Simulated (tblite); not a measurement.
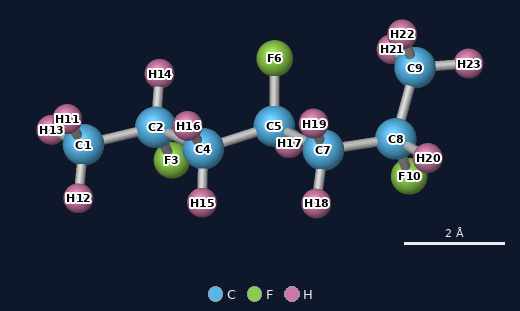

**Figure 1.** The structure as given in the input (ball-and-stick view, seen at a tilt; atoms are numbered from 1 in the order of the input). Bond lengths as drawn: C–C 1.51 to 1.53 Å, C–F 1.36 to 1.37 Å and C–H 1.09 to 1.10 Å.

# Geometry relaxation of C7H13F3 (part 1 of 2)

The run: geometry relaxation of C7H13F3. Method and program: GFN2-xTB geometry optimisation, gas phase (tblite 0.8.0).

What the program printed:
```
step      E/eV     max force
  0    -975.12975    1.142
  1    -975.17278    0.247
  2    -975.17965    0.138
  3    -975.18341    0.146
  4    -975.18613    0.096
  5    -975.18773    0.074
  6    -975.18893    0.064
  7    -975.18993    0.066
  8    -975.19068    0.050
  9    -975.19120    0.048
 10    -975.19161    0.047
 11    -975.19200    0.040
 12    -975.19238    0.039
 13    -975.19238    0.039
 14    -975.19255    0.030
 15    -975.19280    0.032
 16    -975.19291    0.033
 17    -975.19320    0.033
 18    -975.19343    0.038
 19    -975.19372    0.034
 20    -975.19403    0.039
 21    -975.19442    0.049
 22    -975.19485    0.047
 23    -975.19531    0.049
 24    -975.19582    0.053
 25    -975.19645    0.057
 26    -975.19713    0.050
 27    -975.19768    0.050
 28    -975.19807    0.050
 29    -975.19839    0.038
 30    -975.19871    0.039
 31    -975.19899    0.029
 32    -975.19922    0.032
 33    -975.19944    0.031
 34    -975.19968    0.038
 35    -975.19992    0.034
 36    -975.20010    0.026
 37    -975.20023    0.024
 38    -975.20035    0.022
 39    -975.20046    0.022
 40    -975.20056    0.021
 41    -975.20064    0.016
 42    -975.20070    0.016
 43    -975.20074    0.016
 44    -975.20078    0.013
 45    -975.20082    0.013
 46    -975.20085    0.014
 47    -975.20089    0.016
 48    -975.20092    0.018
 49    -975.20096    0.019
 50    -975.20101    0.017
 51    -975.20107    0.017
 52    -975.20113    0.019
 53    -975.20122    0.021
 54    -975.20132    0.027
 55    -975.20143    0.025
 56    -975.20152    0.017
 57    -975.20159    0.018
 58    -975.20165    0.013
 59    -975.20169    0.015
 60    -975.20172    0.013
 61    -975.20175    0.011
 62    -975.20178    0.012
 63    -975.20180    0.011
 64    -975.20182    0.010
 65    -975.20184    0.009
 66    -975.20185    0.009
 67    -975.20186    0.008
 68    -975.20188    0.007
 69    -975.20189    0.007
 70    -975.20190    0.007
 71    -975.20191    0.007
 72    -975.20192    0.007
 73    -975.20193    0.007
 74    -975.20194    0.007
 75    -975.20195    0.009
 76    -975.20197    0.009
 77    -975.20198    0.009
 78    -975.20200    0.008
 79    -975.20202    0.010
 80    -975.20204    0.011
 81    -975.20207    0.010
 82    -975.20210    0.012
 83    -975.20214    0.014
 84    -975.20219    0.013
 85    -975.20223    0.014
 86    -975.20227    0.013
 87    -975.20230    0.011
 88    -975.20233    0.008
 89    -975.20234    0.007
 90    -975.20235    0.006
 91    -975.20236    0.005
 92    -975.20236    0.005
 93    -975.20237    0.005
 94    -975.20238    0.005
 95    -975.20238    0.005
 96    -975.20239    0.004
```

Trajectory as extended XYZ (Å, eV, eV/Å), 12 frames, from step=0 to step=96:
```
23
Properties=species:S:1:pos:R:3:forces:R:3 step=0 energy=-975.12975
C     3.6721    0.1871    0.0451    0.1280   0.2650  -0.0350
C     2.2701   -0.2707    0.4362    0.6800   0.4210  -0.0020
F     2.2683   -1.6407    0.3893   -0.1740  -0.4430   0.0550
C     1.2028    0.2634   -0.5072   -0.1590  -0.1690   0.2780
C    -0.1869   -0.1552   -0.0101    0.0680   0.3350  -1.0900
F    -0.3997    0.4550    1.1836   -0.0170   0.2570   0.8510
C    -1.2718    0.3194   -0.9851    0.1240   0.0350  -0.0430
C    -2.6415   -0.2631   -0.6659   -0.2540   0.3530   0.1500
C    -3.1764    0.0322    0.7183   -0.3430   0.4280   0.5910
F    -2.5845   -1.6224   -0.8131    0.0390  -0.5590  -0.2020
H     3.7427    1.2784    0.0834   -0.0230  -0.2670   0.0090
H     3.9063   -0.1495   -0.9648   -0.0360   0.0350   0.0660
H     4.4074   -0.2404    0.7275   -0.0950   0.0520  -0.0620
H     2.0744    0.0139    1.4791   -0.1710  -0.0690  -0.0570
H     1.3707   -0.1337   -1.5037    0.0180  -0.0570  -0.1020
H     1.2648    1.3505   -0.5327   -0.0280   0.0210  -0.0080
H    -0.2396   -1.2331    0.1406   -0.0170  -0.1630   0.0890
H    -1.0030    0.0083   -2.0000    0.0200   0.0500   0.1360
H    -1.3352    1.4137   -0.9530    0.0440  -0.1980   0.0080
H    -3.3573    0.0988   -1.4096   -0.1270  -0.0120  -0.2080
H    -2.6048   -0.4729    1.4933    0.1570   0.0820  -0.1090
H    -3.1810    1.1128    0.9221    0.1170  -0.4020  -0.1300
H    -4.2028   -0.3248    0.8200    0.0480   0.0060  -0.1830
23
Properties=species:S:1:pos:R:3:forces:R:3 step=8 energy=-975.19068
C     3.6846    0.1907    0.0423    0.0110   0.0070  -0.0030
C     2.2896   -0.2693    0.4351    0.0470   0.0110   0.0120
F     2.2589   -1.6543    0.4000    0.0030  -0.0070  -0.0190
C     1.2067    0.2602   -0.5030    0.0210  -0.0100   0.0040
C    -0.1859   -0.1375   -0.0191   -0.0110  -0.0030  -0.0170
F    -0.3803    0.4584    1.2173    0.0150   0.0340   0.0210
C    -1.2810    0.3230   -0.9764   -0.0220   0.0150  -0.0100
C    -2.6614   -0.2617   -0.6651   -0.0220   0.0080   0.0190
C    -3.1917    0.0335    0.7285   -0.0020   0.0140   0.0140
F    -2.5940   -1.6357   -0.8331    0.0060  -0.0230  -0.0190
H     3.7472    1.2746    0.0854   -0.0100  -0.0270   0.0100
H     3.9124   -0.1414   -0.9690    0.0020   0.0110   0.0320
H     4.4191   -0.2337    0.7235   -0.0220   0.0050  -0.0350
H     2.0596    0.0038    1.4721    0.0130   0.0100   0.0130
H     1.3754   -0.1402   -1.5025   -0.0220  -0.0120  -0.0070
H     1.2696    1.3490   -0.5358    0.0250  -0.0100  -0.0120
H    -0.2441   -1.2191    0.1461   -0.0060  -0.0210   0.0260
H    -1.0061    0.0107   -1.9853    0.0220  -0.0040   0.0090
H    -1.3391    1.4119   -0.9544   -0.0410   0.0080   0.0210
H    -3.3752    0.0861   -1.4245    0.0000   0.0150  -0.0160
H    -2.5841   -0.4596    1.4823   -0.0230  -0.0270  -0.0320
H    -3.1693    1.1027    0.9169   -0.0220   0.0040  -0.0370
H    -4.2156   -0.3251    0.8118    0.0390   0.0020   0.0260
23
Properties=species:S:1:pos:R:3:forces:R:3 step=17 energy=-975.19320
C     3.6868    0.1915    0.0416   -0.0080  -0.0040  -0.0010
C     2.2930   -0.2716    0.4343    0.0180   0.0000   0.0090
F     2.2634   -1.6568    0.3981    0.0070   0.0000  -0.0090
C     1.2076    0.2564   -0.5029    0.0150  -0.0050   0.0040
C    -0.1867   -0.1326   -0.0144   -0.0050  -0.0050   0.0060
F    -0.3749    0.4700    1.2203    0.0020   0.0300   0.0050
C    -1.2837    0.3243   -0.9724   -0.0160   0.0160  -0.0020
C    -2.6648   -0.2634   -0.6679   -0.0090  -0.0080   0.0040
C    -3.1941    0.0316    0.7260    0.0060   0.0030  -0.0060
F    -2.5963   -1.6369   -0.8403   -0.0030  -0.0140  -0.0120
H     3.7457    1.2752    0.0905    0.0040  -0.0260   0.0020
H     3.9139   -0.1372   -0.9704    0.0060   0.0190   0.0160
H     4.4217   -0.2357    0.7203   -0.0140   0.0100  -0.0270
H     2.0656    0.0024    1.4719   -0.0010  -0.0020   0.0050
H     1.3701   -0.1494   -1.5014   -0.0100  -0.0170  -0.0030
H     1.2779    1.3443   -0.5419    0.0070   0.0010  -0.0130
H    -0.2479   -1.2132    0.1569   -0.0040  -0.0210   0.0250
H    -1.0014    0.0156   -1.9803    0.0050   0.0030   0.0010
H    -1.3527    1.4119   -0.9466   -0.0050   0.0290   0.0100
H    -3.3758    0.0884   -1.4291    0.0060   0.0000  -0.0010
H    -2.5821   -0.4621    1.4755   -0.0160   0.0010  -0.0080
H    -3.1732    1.1022    0.9068   -0.0130  -0.0060  -0.0020
H    -4.2166   -0.3279    0.8185    0.0290  -0.0040  -0.0030
23
Properties=species:S:1:pos:R:3:forces:R:3 step=26 energy=-975.19713
C     3.6877    0.1943    0.0362    0.0000  -0.0030   0.0050
C     2.2974   -0.2819    0.4315    0.0460  -0.0030  -0.0040
F     2.2828   -1.6673    0.3880   -0.0120   0.0010   0.0150
C     1.2042    0.2364   -0.5019    0.0490   0.0020  -0.0070
C    -0.1924   -0.1154    0.0066    0.0120   0.0130   0.0100
F    -0.3708    0.5364    1.2175    0.0160   0.0100   0.0400
C    -1.2838    0.3349   -0.9613   -0.0250   0.0120  -0.0090
C    -2.6620   -0.2656   -0.6771   -0.0310  -0.0080   0.0200
C    -3.1959    0.0213    0.7166   -0.0290  -0.0140   0.0030
F    -2.5939   -1.6373   -0.8628    0.0360  -0.0060   0.0110
H     3.7465    1.2770    0.1082   -0.0060  -0.0340   0.0100
H     3.9156   -0.1102   -0.9838   -0.0340   0.0090   0.0300
H     4.4267   -0.2476    0.7015   -0.0160   0.0240  -0.0240
H     2.0748   -0.0138    1.4729   -0.0080  -0.0100  -0.0320
H     1.3476   -0.2013   -1.4894    0.0050  -0.0220  -0.0180
H     1.2931    1.3207   -0.5765   -0.0080   0.0140  -0.0020
H    -0.2665   -1.1881    0.2202   -0.0190  -0.0020  -0.0070
H    -0.9899    0.0499   -1.9719    0.0170  -0.0170  -0.0110
H    -1.3682    1.4211   -0.9145    0.0140   0.0270  -0.0150
H    -3.3694    0.0898   -1.4399    0.0010   0.0170   0.0100
H    -2.5805   -0.4606    1.4715    0.0130   0.0230  -0.0330
H    -3.1980    1.0934    0.8925   -0.0040  -0.0320   0.0090
H    -4.2098   -0.3591    0.8089   -0.0170  -0.0010  -0.0030
23
Properties=species:S:1:pos:R:3:forces:R:3 step=34 energy=-975.19968
C     3.6867    0.1938    0.0339   -0.0040   0.0050  -0.0010
C     2.3002   -0.2923    0.4292    0.0270   0.0050   0.0070
F     2.2917   -1.6779    0.3869   -0.0130   0.0110   0.0070
C     1.2051    0.2215   -0.5054    0.0300  -0.0050   0.0060
C    -0.1937   -0.0965    0.0219    0.0070   0.0060   0.0020
F    -0.3512    0.5814    1.2219   -0.0090   0.0070   0.0140
C    -1.2840    0.3509   -0.9507   -0.0120  -0.0020  -0.0130
C    -2.6601   -0.2634   -0.6812   -0.0160   0.0100   0.0200
C    -3.2053    0.0095    0.7097    0.0030   0.0060   0.0220
F    -2.5727   -1.6336   -0.8731    0.0130   0.0190   0.0000
H     3.7419    1.2746    0.1268   -0.0120  -0.0100  -0.0050
H     3.9039   -0.0906   -0.9936   -0.0060   0.0050   0.0180
H     4.4357   -0.2527    0.6843   -0.0320  -0.0080  -0.0180
H     2.0749   -0.0250    1.4694   -0.0040  -0.0050  -0.0040
H     1.3351   -0.2423   -1.4833   -0.0040  -0.0040  -0.0060
H     1.3064    1.3034   -0.6051    0.0040  -0.0080  -0.0040
H    -0.2868   -1.1631    0.2582    0.0020  -0.0020  -0.0140
H    -0.9792    0.0654   -1.9579    0.0060  -0.0010  -0.0230
H    -1.3726    1.4373   -0.9064    0.0030  -0.0010  -0.0040
H    -3.3670    0.0918   -1.4442    0.0130  -0.0080  -0.0140
H    -2.5750   -0.4585    1.4598   -0.0090  -0.0070   0.0190
H    -3.2253    1.0803    0.8885   -0.0110   0.0030   0.0050
H    -4.2136   -0.3869    0.8033    0.0230  -0.0150  -0.0120
23
Properties=species:S:1:pos:R:3:forces:R:3 step=43 energy=-975.20074
C     3.6823    0.1931    0.0326   -0.0010  -0.0050   0.0010
C     2.2990   -0.2966    0.4305    0.0080   0.0030   0.0040
F     2.2911   -1.6821    0.3921   -0.0060   0.0080  -0.0020
C     1.2068    0.2154   -0.5074    0.0110  -0.0040   0.0030
C    -0.1933   -0.0853    0.0249    0.0040  -0.0020  -0.0020
F    -0.3458    0.6005    1.2213   -0.0050   0.0050  -0.0040
C    -1.2813    0.3614   -0.9501   -0.0060  -0.0010  -0.0020
C    -2.6543   -0.2580   -0.6794   -0.0080  -0.0030   0.0060
C    -3.2066    0.0047    0.7112    0.0000   0.0000   0.0070
F    -2.5559   -1.6275   -0.8729    0.0030   0.0000  -0.0010
H     3.7351    1.2731    0.1348    0.0070  -0.0130   0.0060
H     3.8945   -0.0806   -0.9984   -0.0030  -0.0020   0.0060
H     4.4324   -0.2619    0.6746   -0.0010   0.0050  -0.0040
H     2.0726   -0.0286    1.4700   -0.0020   0.0070  -0.0010
H     1.3298   -0.2631   -1.4795    0.0010   0.0040  -0.0020
H     1.3187    1.2946   -0.6218   -0.0040  -0.0060  -0.0030
H    -0.2937   -1.1499    0.2666    0.0000  -0.0040  -0.0040
H    -0.9759    0.0729   -1.9569    0.0010   0.0060  -0.0050
H    -1.3707    1.4477   -0.9091   -0.0010   0.0020   0.0020
H    -3.3602    0.0912   -1.4460   -0.0050   0.0020   0.0060
H    -2.5757   -0.4568    1.4651    0.0110  -0.0020  -0.0020
H    -3.2461    1.0739    0.8951   -0.0070   0.0020  -0.0080
H    -4.2076   -0.4110    0.7960    0.0030  -0.0030  -0.0010
```

Time and hardware: the GFN2-xTB geometry optimisation behind this (23 atoms in its input) needed 0.75 s on one thread of Arm Neoverse V1. The host was shared with other jobs, which can slow a run.
